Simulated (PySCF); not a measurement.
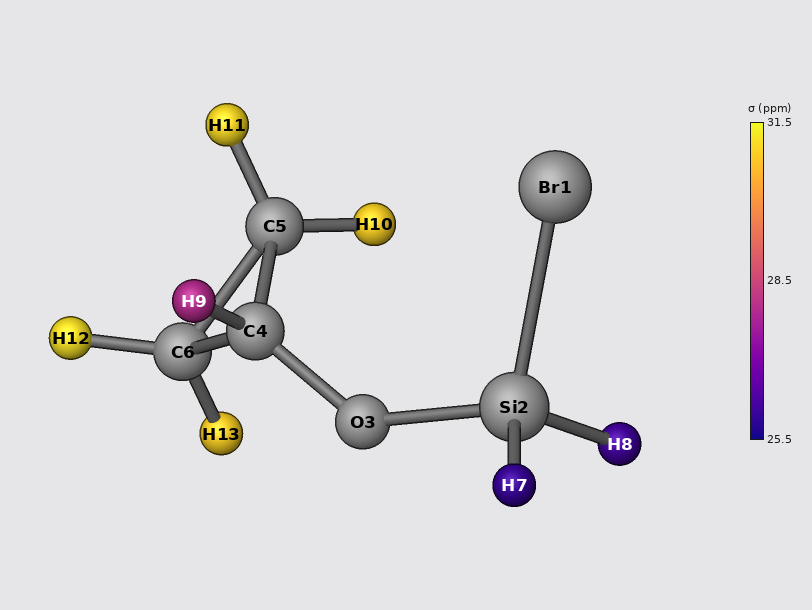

Atoms are coloured by their isotropic NMR shieldings (H only, the others grey). Geometry: an image of a reaction path computed with GFN2-xTB, not a minimum. Properties computed with GIAO PBE0/pcSseg-1 NMR shielding, non-relativistic, gas phase (PySCF 2.14.0).

### Which H atom is the most shielded (lowest chemical shift)?

H12 (31.18 ppm).

### Which H atom is the least shielded (highest chemical shift)?

H7 (25.98 ppm).

### How wide is the range of H shifts?

5.20 ppm.

Give the isotropic NMR shieldings of the H atoms atom by atom.

```json
{"atom": "H7", "σ (ppm)": "25.98"}
{"atom": "H8", "σ (ppm)": "26.13"}
{"atom": "H9", "σ (ppm)": "27.98"}
{"atom": "H10", "σ (ppm)": "30.97"}
{"atom": "H11", "σ (ppm)": "31.10"}
{"atom": "H12", "σ (ppm)": "31.18"}
{"atom": "H13", "σ (ppm)": "30.95"}
```

The PBE0/pcSseg-1 NMR shielding run behind this (13 atoms in its input) took 45 s (wall time) on one thread of Intel Xeon at 2.5 GHz, with a peak memory of 0.87 GiB. The host was shared with other jobs.
